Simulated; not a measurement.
**BH₅OSi: density, localisation and related maps**

The calculation's input:

```
crystal:
  periodic: [false, false, false]
  atoms:
    - {symbol: B, position_ang: [-0.369687, 0.803386, -1.288171]}
    - {symbol: O, position_ang: [0.437364, -0.035848, -0.611657]}
    - {symbol: Si, position_ang: [0.369563, -0.652062, 0.925937]}
    - {symbol: H, position_ang: [-1.356997, 1.246061, -0.759938]}
    - {symbol: H, position_ang: [-0.071709, 1.086387, -2.414060]}
    - {symbol: H, position_ang: [-0.831742, -0.136504, 1.630955]}
    - {symbol: H, position_ang: [1.602072, -0.239441, 1.637471]}
    - {symbol: H, position_ang: [0.313336, -2.129179, 0.823563]}
basis:
  gaussian: {orbitals: def2-TZVPP}
hamiltonian: {xc: pbe0, dispersion: d4}
output: {orbitals: {seedname: orbitals}}
```

Run with:

```sh
dft run in.yaml --threads 4 --pin off --events-out ev --progress --plain --max-ram 10444MiB
```

Geometry: PBE0-D4/def2-TZVP.

Method: RKS PBE0-D4/def2-TZVPP.

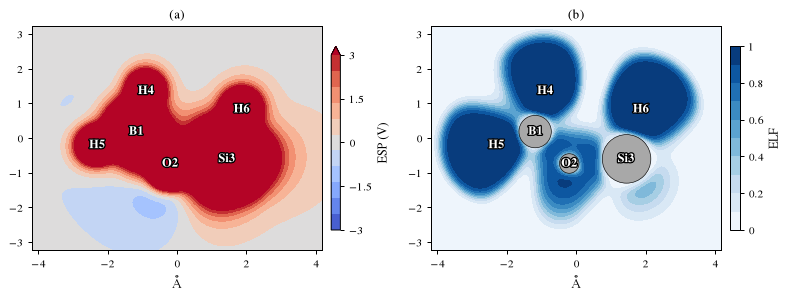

Figure 1. (a) electrostatic potential; (b) ELF on the plane of atoms O2, B1 and H4. Grey discs cover the atomic cores in the ELF map.

Question: Interpret the plot.

Answer: The plane passes through B, O, Si and H nuclei. B–O (1.35 Å): the ELF peaks at about 0.90 between the atoms: a polar covalent bond. Si–O (1.66 Å): the ELF peaks at about 0.90 between the atoms: a polar covalent bond. B–H (1.20 Å): the ELF climbs to about 1 towards the hydrogen, as it does in any bond to H: a covalent bond by its length. Si–H (1.49 Å): the ELF climbs to about 1 towards the hydrogen. The ELF also peaks beside O2, away from the bonds: lone-pair regions. In this plane, outside the dense part of the molecule, the potential is most negative (−1.1 V) near O2.

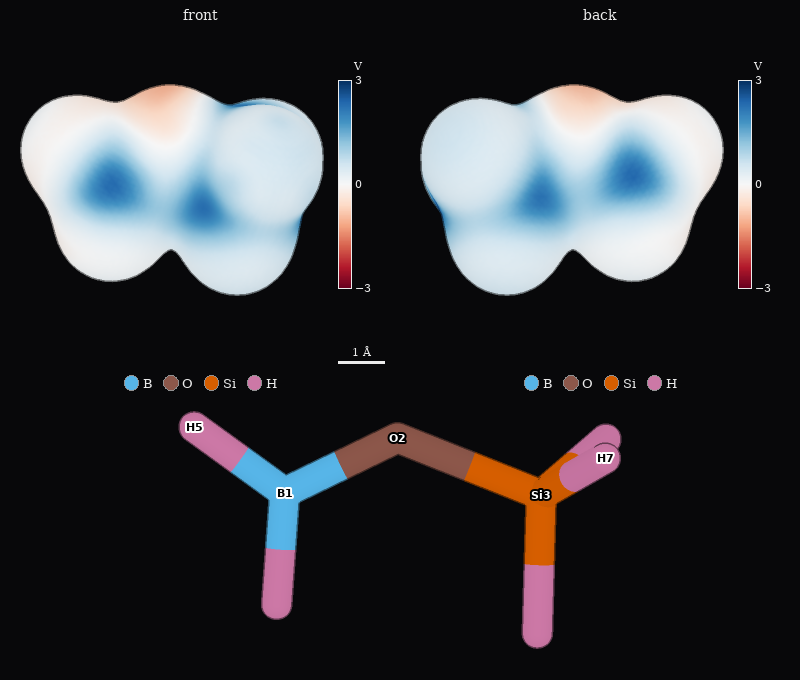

Figure 2. The molecular electrostatic potential painted on the density surface at 0.004 e/bohr³, seen from the front and from behind; red is negative and blue positive. The bare structure is drawn below in the same view.

Question: Where is the surface potential most negative and most positive?

Answer: The most negative region (about −1.0 V) lies over O2, the most positive (about +2.5 V) over Si3.

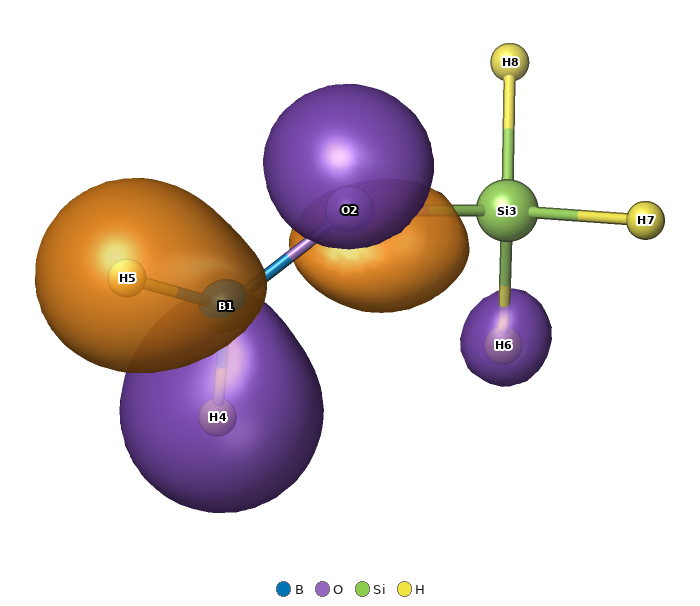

Figure 3. The HOMO at ±0.15 Å⁻³ᐟ² (orange and purple are the two phases), seen at an oblique angle.

Question: Where does this orbital lie, and at what energy?

Answer: Its weight (Hirshfeld) is mainly on O2 (about 30 %), B1 (about 25 %), H4 (about 20 %) and H5 (about 20 %). Its energy is −8.49 eV.

Timing: the PBE0-D4/def2-TZVPP single point behind this (8 atoms in its input) took 1 s of wall time on 4 threads of Arm Neoverse V2. The host was shared, so the time is rough. The program was a development build.
